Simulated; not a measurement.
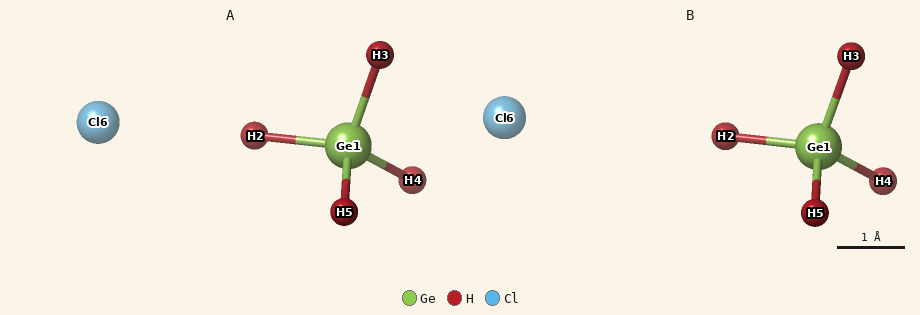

Two geometries of GeH$_{4}$Cl (multiplicity 2), drawn at one scale. One is the start of a relaxation, the other its converged end. Style: ball-and-stick. Shown at a tilt.

These are results of an electronic-structure code, UHF/def2-SVP, not measurements. Settings: collinear spin; force threshold 0.03 eV/Å; at most 50 steps.

> Which of the two is the end point?

Structure B is the relaxed one. The run was meant to prepare an end point of a later path (reaction) calculation, from a guessed geometry; whether the relaxed structure still is that end point isn't judged here. The atom that moves furthest after the best rigid fit is Cl6 (0.88 Å). Largest moves by element: Cl 0.88 Å, H 0.18 Å, Ge 0.17 Å. Some distances before and after: Ge1–H2 1.544 → 1.533 Å. After 8 geometry steps the energy has fallen by 4.26 kJ/mol. The largest force component goes from 0.31 to 0.0055 eV/Å. The forces were under the threshold at step 5 (counted from 0), but the run went on from there. The run took 54 s on 1 thread of Arm Neoverse V1 (shared host), peak memory 0.22 GiB.

Limits of the set-up: the start holds two separate molecules, 2.6 Å apart at their closest, whose relative position is a soft coordinate and is computed without a dispersion correction; Hartree-Fock leaves out electron correlation.
